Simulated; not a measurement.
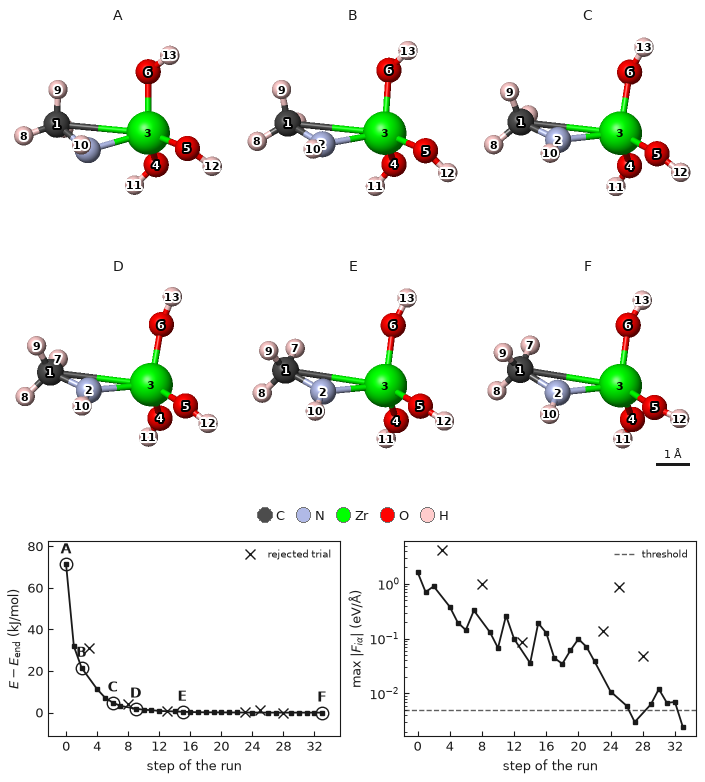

Frames of a relaxation of CH7NO3Zr, marked on the history of the run. The picture is a ball-and-stick view, seen at a tilt.

The start comes from GFN2-xTB.

Computed with RKS PBE0-D4/def2-TZVP. Set-up: force threshold 0.005 eV/Å; at most 150 steps.

What happens along the run?

H7 moves most after the best rigid fit: 1.23 Å. By element the largest moves are H 1.23 Å, O 0.46 Å, C 0.39 Å, N 0.26 Å, Zr 0.09 Å. Among the contacts that change: C1–Zr3 2.854 → 3.144 Å, Zr3–O4 1.897 → 1.946 Å, Zr3–O5 1.894 → 1.937 Å, Zr3–O6 1.899 → 1.939 Å. Bond angles that change, for instance: Zr3–O6–H13 120.1° → 157.6°, Zr3–O5–H12 121.3° → 156.3°, Zr3–O4–H11 119.2° → 149.4°. Over 27 accepted moves (33 points after the start) the energy falls by 71.3 kJ/mol. The largest force component goes from 1.6 to 0.0024 eV/Å. The line search rejected the trial steps at points 3, 8, 13, 23, 25, 28 of the run, counted from 0. The forces were under the threshold at step 27 (counted from 0), but the run went on from there. From step 0 to 2: H9 moves most (0.38 Å), energy −49.8 kJ/mol. From step 2 to 6: H9 moves most (0.30 Å), energy −16.7 kJ/mol. From step 6 to 9: H atoms move most (0.24 Å), energy −2.93 kJ/mol. From step 9 to 15: H7 moves most (0.40 Å), energy −1.50 kJ/mol. From step 15 to 33: H13 moves most (0.23 Å), energy −0.41 kJ/mol.

Cost: a run of the PBE0-D4/def2-TZVP relaxation behind this (13 atoms in its input) needed 84 s on 8 threads of Arm Neoverse V2. Command: `dft run in.yaml --threads 8 --pin off --events-out ev --progress --plain --max-ram 18278MiB`. The host was shared, and the program was a development build.
